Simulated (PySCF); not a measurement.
**Interaction-energy calculation, with input and output: CH$_{7}$FP (charge +1)**

CH$_{7}$FP, charge +1, SMILES [PH4+].CF, computed with wB97M-D3(BJ)/def2-TZVPD interaction energy, counterpoise and uncorrected, gas phase (PySCF 2.14.0).

The geometry comes from this level: PBE0-D3(BJ)/def2-SVPD.

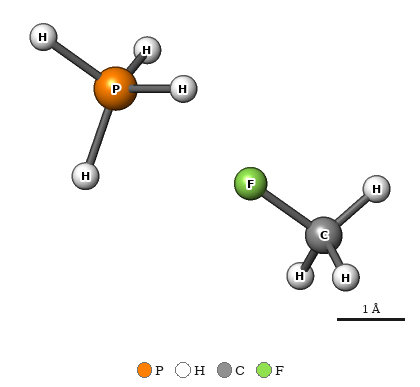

The input geometry (ball-and-stick view, seen at an oblique angle).

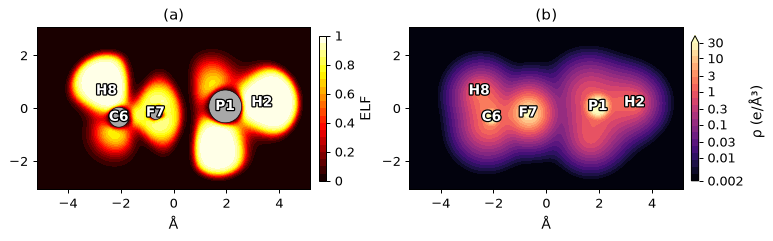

(a) electron localisation function; (b) electron density on the plane of atoms F7, C6 and H8. Grey discs, where drawn, cover atomic cores. Atoms in the plane: P, H, C and F. P1···F7 (2.64 Å): ρ is about 0.12 e/Å³ halfway; the ELF is only about 0.05 between them. C–H (1.10 Å): ρ is about 2.1 e/Å³ halfway; the ELF climbs to about 1 towards the hydrogen, as it does in any bond to H (a covalent bond by its length). P–H (1.41 Å): ρ at the midpoint is about 1.2 e/Å³; the ELF climbs to about 1 towards the hydrogen.

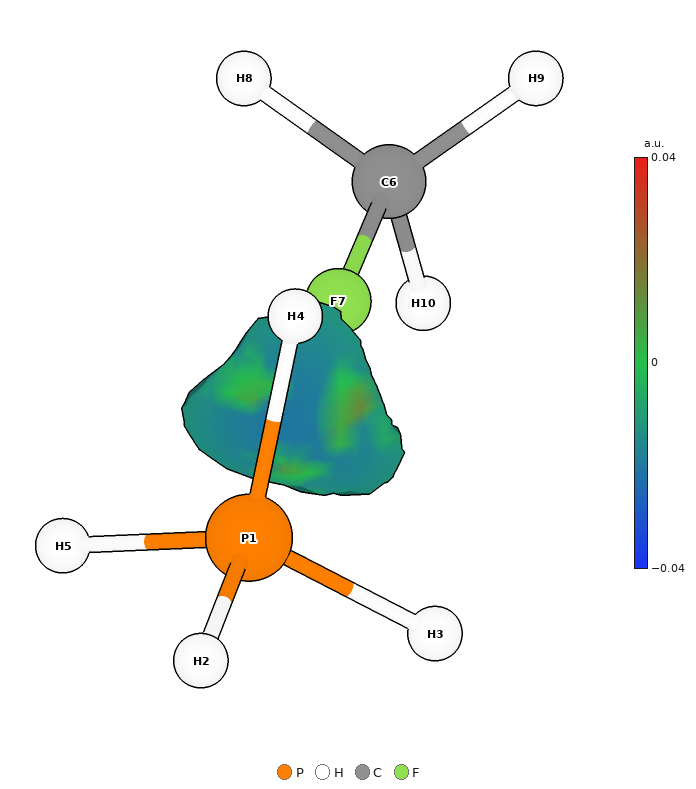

Non-covalent interaction (NCI) plot: the surface where the reduced density gradient is 0.5, for densities under 0.05 a.u., coloured by sign(λ₂)ρ; seen at an oblique angle.

These pictures come from the run below.

## Input
```
{"job": {"kind": "inter", "xc": "wB97M-D3(BJ)", "basis": "def2-TZVPD", "pairs": false}, "charge": 1, "multiplicity": 1, "parts": [{"atoms": "0-4", "charge": 1, "multiplicity": 1}, {"atoms": "5-9", "charge": 0, "multiplicity": 1}]}
P      0.137035    -0.124185    -0.060704
H     -0.705862    -0.194886     1.066451
H      1.276347    -0.910269     0.179437
H      0.505774     1.215350    -0.266187
H     -0.561570    -0.612177    -1.177226
C      2.567784     0.102181    -3.290691
F      1.709557     0.052780    -2.170448
H      1.990450     0.497634    -4.133652
H      3.404597     0.762785    -3.038197
H      2.913417    -0.918193    -3.490468
```

The first line tells a small driver script what to run in PySCF; the rest is the geometry in Å.

Launch command:
```bash
OMP_NUM_THREADS=1 python <driver script> task.json out
```

## Log
```
part 1, own basis, geometry of the cluster
coarse grid: 16304 points
cycle   1  E = -343.4599802125  dE =  1.441e-01  |g| = 2.809e-01  |ddm| = 1.405e+00
cycle   2  E = -343.4881222911  dE = -2.814e-02  |g| = 1.334e-01  |ddm| = 3.428e-01
cycle   3  E = -343.4913718236  dE = -3.250e-03  |g| = 2.035e-02  |ddm| = 1.771e-01
cycle   4  E = -343.4914951040  dE = -1.233e-04  |g| = 4.416e-03  |ddm| = 2.802e-02
cycle   5  E = -343.4915057287  dE = -1.062e-05  |g| = 7.617e-04  |ddm| = 8.338e-03
cycle   6  E = -343.4915062829  dE = -5.542e-07  |g| = 1.557e-04  |ddm| = 2.773e-03
final grid: 33416 points
cycle   7  E = -343.4915002459  dE = -3.381e-08  |g| = 8.380e-05  |ddm| = 8.422e-04
cycle   8  E = -343.4915002487  dE = -2.802e-09  |g| = 4.396e-05  |ddm| = 1.188e-04
cycle   9  E = -343.4915002490  dE = -3.423e-10  |g| = 8.663e-06  |ddm| = 4.603e-05
converged SCF energy = -343.4915002490

part 2, own basis, geometry of the cluster
coarse grid: 17896 points
cycle   1  E = -139.7797597049  dE = -2.767e-02  |g| = 4.882e-01  |ddm| = 1.309e+00
cycle   2  E = -139.7730822137  dE =  6.677e-03  |g| = 5.934e-01  |ddm| = 4.903e-01
cycle   3  E = -139.8221096002  dE = -4.903e-02  |g| = 2.630e-02  |ddm| = 2.134e-01
cycle   4  E = -139.8222210147  dE = -1.114e-04  |g| = 8.984e-03  |ddm| = 1.988e-02
cycle   5  E = -139.8222379627  dE = -1.695e-05  |g| = 2.575e-03  |ddm| = 8.141e-03
cycle   6  E = -139.8222395902  dE = -1.628e-06  |g| = 3.410e-04  |ddm| = 2.396e-03
final grid: 38928 points
cycle   7  E = -139.8222384069  dE = -6.456e-08  |g| = 2.959e-04  |ddm| = 2.119e-03
cycle   8  E = -139.8222384101  dE = -3.234e-09  |g| = 3.106e-04  |ddm| = 3.813e-04
cycle   9  E = -139.8222384245  dE = -1.441e-08  |g| = 2.965e-05  |ddm| = 1.223e-04
cycle  10  E = -139.8222384248  dE = -2.525e-10  |g| = 1.260e-05  |ddm| = 3.859e-05
converged SCF energy = -139.8222384248

part 1, own basis, relaxed alone
coarse grid: 16304 points
cycle   1  E = -343.4598114195  dE =  1.374e-01  |g| = 2.813e-01  |ddm| = 1.401e+00
cycle   2  E = -343.4879811953  dE = -2.817e-02  |g| = 1.340e-01  |ddm| = 3.437e-01
cycle   3  E = -343.4912663406  dE = -3.285e-03  |g| = 2.034e-02  |ddm| = 1.773e-01
cycle   4  E = -343.4913900259  dE = -1.237e-04  |g| = 4.427e-03  |ddm| = 2.793e-02
cycle   5  E = -343.4914006910  dE = -1.067e-05  |g| = 7.632e-04  |ddm| = 8.355e-03
cycle   6  E = -343.4914012483  dE = -5.573e-07  |g| = 1.564e-04  |ddm| = 2.779e-03
final grid: 33416 points
cycle   7  E = -343.4913913983  dE = -2.847e-08  |g| = 7.990e-05  |ddm| = 8.632e-04
cycle   8  E = -343.4913914007  dE = -2.331e-09  |g| = 4.217e-05  |ddm| = 1.228e-04
cycle   9  E = -343.4913914010  dE = -2.968e-10  |g| = 7.751e-06  |ddm| = 4.331e-05
converged SCF energy = -343.4913914010

part 2, own basis, relaxed alone
coarse grid: 17896 points
cycle   1  E = -139.7838643318  dE =  1.339e-02  |g| = 4.709e-01  |ddm| = 1.316e+00
cycle   2  E = -139.7809470924  dE =  2.917e-03  |g| = 5.495e-01  |ddm| = 4.664e-01
cycle   3  E = -139.8223844979  dE = -4.144e-02  |g| = 2.624e-02  |ddm| = 1.974e-01
cycle   4  E = -139.8224891894  dE = -1.047e-04  |g| = 8.584e-03  |ddm| = 1.978e-02
cycle   5  E = -139.8225045373  dE = -1.535e-05  |g| = 2.583e-03  |ddm| = 7.895e-03
cycle   6  E = -139.8225061139  dE = -1.577e-06  |g| = 3.042e-04  |ddm| = 2.312e-03
final grid: 38928 points
cycle   7  E = -139.8224852180  dE = -4.041e-08  |g| = 2.867e-04  |ddm| = 1.690e-03
cycle   8  E = -139.8224852195  dE = -1.523e-09  |g| = 3.017e-04  |ddm| = 3.066e-04
cycle   9  E = -139.8224852327  dE = -1.320e-08  |g| = 2.339e-05  |ddm| = 1.167e-04
cycle  10  E = -139.8224852328  dE = -1.371e-10  |g| = 9.127e-06  |ddm| = 2.782e-05
converged SCF energy = -139.8224852328

cluster
final grid: 72344 points
cycle   1  E = -483.3334721942  dE = -8.908e-03  |g| = 4.108e-02  |ddm| = 4.295e-01
cycle   2  E = -483.3339955969  dE = -5.234e-04  |g| = 3.427e-02  |ddm| = 8.995e-02
cycle   3  E = -483.3341721037  dE = -1.765e-04  |g| = 8.090e-03  |ddm| = 1.685e-02
cycle   4  E = -483.3341937446  dE = -2.164e-05  |g| = 2.032e-03  |ddm| = 1.431e-02
cycle   5  E = -483.3341950738  dE = -1.329e-06  |g| = 5.367e-04  |ddm| = 2.988e-03
cycle   6  E = -483.3341951484  dE = -7.463e-08  |g| = 8.236e-05  |ddm| = 7.069e-04
cycle   7  E = -483.3341951521  dE = -3.722e-09  |g| = 1.382e-05  |ddm| = 2.461e-04
cycle   8  E = -483.3341951522  dE = -1.107e-10  |g| = 2.881e-06  |ddm| = 2.861e-05
converged SCF energy = -483.3341951522

part 1 in the basis of the cluster
final grid: 72344 points
cycle   1  E = -343.4915574694  dE = -6.314e-05  |g| = 1.165e-03  |ddm| = 1.855e-01
cycle   2  E = -343.4915579320  dE = -4.626e-07  |g| = 1.401e-04  |ddm| = 1.613e-02
cycle   3  E = -343.4915579415  dE = -9.547e-09  |g| = 1.342e-05  |ddm| = 2.249e-03
cycle   4  E = -343.4915579416  dE = -8.254e-11  |g| = 3.446e-06  |ddm| = 1.358e-04
converged SCF energy = -343.4915579416

part 2 in the basis of the cluster
final grid: 72344 points
cycle   1  E = -139.8222904256  dE = -5.322e-05  |g| = 1.190e-03  |ddm| = 2.102e-01
cycle   2  E = -139.8222910114  dE = -5.858e-07  |g| = 1.532e-04  |ddm| = 2.013e-02
cycle   3  E = -139.8222910256  dE = -1.415e-08  |g| = 2.070e-05  |ddm| = 2.662e-03
cycle   4  E = -139.8222910257  dE = -1.194e-10  |g| = 1.586e-05  |ddm| = 1.043e-04
converged SCF energy = -139.8222910257

Interaction energy (kcal/mol)
  counterpoise      -13.799
  uncorrected       -13.873
  dispersion part    -1.032
  deformation         0.086
  binding           -13.713

Decomposition of the uncorrected value (kcal/mol)
  electrostatic     -14.261
  Pauli               7.463
  orbital            -6.044
  dispersion         -1.032

Charge of each part in the cluster: 0.968 0.032
```

## Results in brief

```json
{"quantity": "outcome", "value": "converged"}
{"quantity": "total energy", "value": "−483.341583 hartree"}
{"quantity": "interaction energy, counterpoise-corrected", "value": "−13.80 kcal/mol"}
{"quantity": "HOMO", "value": "−16.73 eV"}
{"quantity": "LUMO", "value": "−3.90 eV"}
{"quantity": "hardware", "value": "1 CPU thread, shared host"}
{"quantity": "wall time", "value": "29 s"}
{"quantity": "peak memory", "value": "0.62 GiB"}
```

Hardware: one thread of Arm Neoverse V2. The machine was shared with other jobs.
